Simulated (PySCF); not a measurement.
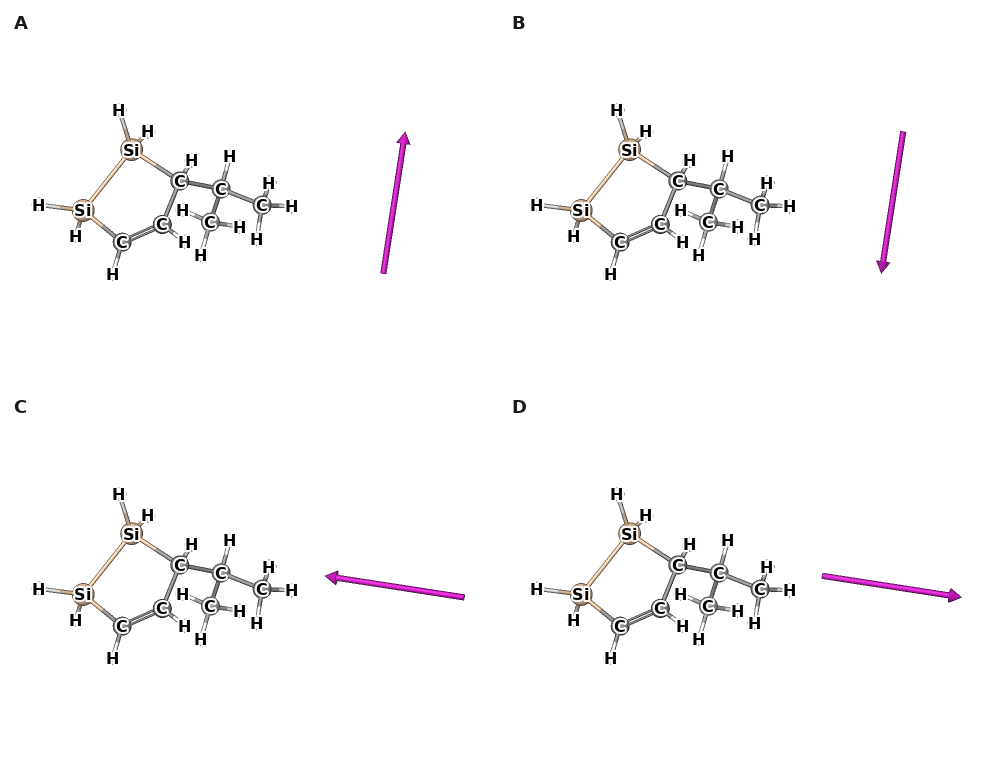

The same molecule four times, each with an arrow. The geometry was computed by an optimisation with GFN2-xTB. No frequency run is at hand to confirm it as a minimum. Level of theory: PBE0/pcSseg-1, gas phase (PySCF 2.14.0).

Question: Which arrow points along the dipole moment, from the negative to the positive end?

Answer: D. The dipole moment is 0.96 D.

The geometry is semi-empirical. Around Si such bond lengths and angles can be off by a tenth of an ångström or more and by several degrees, and values that hang on the shape move with them.

Cost: the PBE0/pcSseg-1 NMR shielding run behind this (22 atoms in its input) needed 57 s of wall time on one thread of Arm Neoverse V2, with a peak memory of 1 GiB. The host was shared with other jobs.
